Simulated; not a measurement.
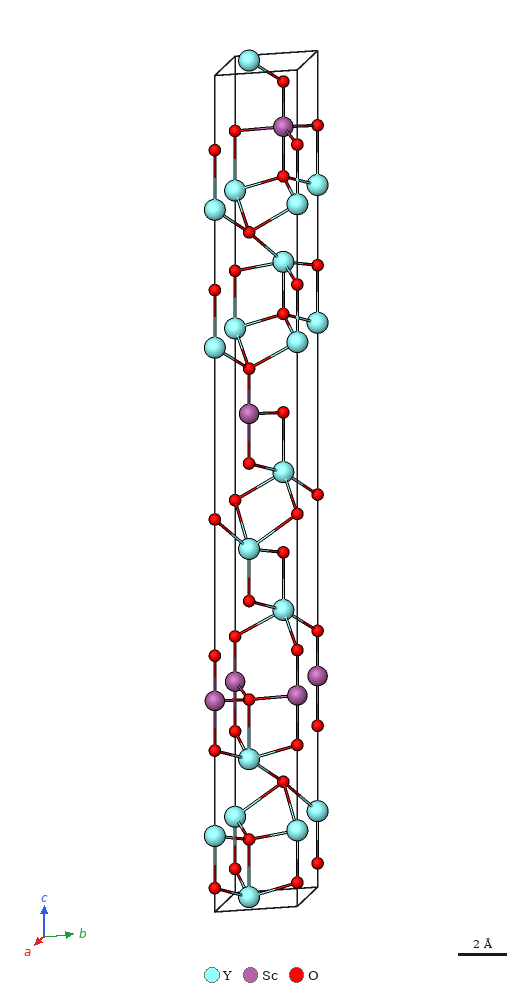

Shown here is a ball-and-stick view of the crystal, taken slightly off an axis. The frame is the conventional unit cell; atoms at its boundary are shown with their periodic copies.

Y3ScO6, space group R3m (No. 160), a = 3.634 Å, b = 3.634 Å, c = 36.328 Å, α = 90.00°, β = 90.00°, γ = 120.00°. Its origin is a structure type filled with these elements by a generator (whether the compound takes this form wasn't checked). Earlier steps of the study, as a rule a relaxation of our own, may have changed the cell and positions, so they can lie some per cent off the listed ones. It was the input of a calculation with the program.

This one geometry was computed with an electronic-structure code (DFT, plane waves, PAW) at three levels of theory: PBE, PBEsol and r2SCAN.

Which level gives the highest pressure at this volume, and what does that say about its equilibrium volume?

Highest: PBE (0.0 GPa), which points to the largest equilibrium volume. Lowest, with the smallest volume: PBEsol (-5.1 GPa). Levels within 0.5 GPa of each other can't be told apart.

How does the band gap change with the level of theory?

PBEsol: a gap of 2.93 eV, indirect; PBE: a gap of 2.98 eV, indirect; r2SCAN: a gap of 3.39 eV, indirect.

Collect the results in a table.

| level | cutoff (eV) | k-mesh of the run's cell | gap (eV) | pressure (GPa) |
| --- | --- | --- | --- | --- |
| PBE | 420 | 6×6×6 | 2.98 | 0.0 |
| PBEsol | 420 | 6×6×6 | 2.93 | -5.1 |
| r2SCAN | 500 | 6×6×6 | 3.39 | -2.4 |

Gaps are taken on the k-mesh, the band path or extra points of each run.

Wall times with 10 atoms in the input: PBE single point, 62 s; PBEsol single point, 67 s; r2SCAN single point, 91 s. They ran on 4 threads of Arm Neoverse V2. Launch command: `dft run input.yaml --threads 4 --pin off --max-ram 8192MiB --backend cpu --events-out ev --progress --plain --runs-dir out`. Each time covers all that its run computed. The hosts were shared with other jobs. The program was a development build.
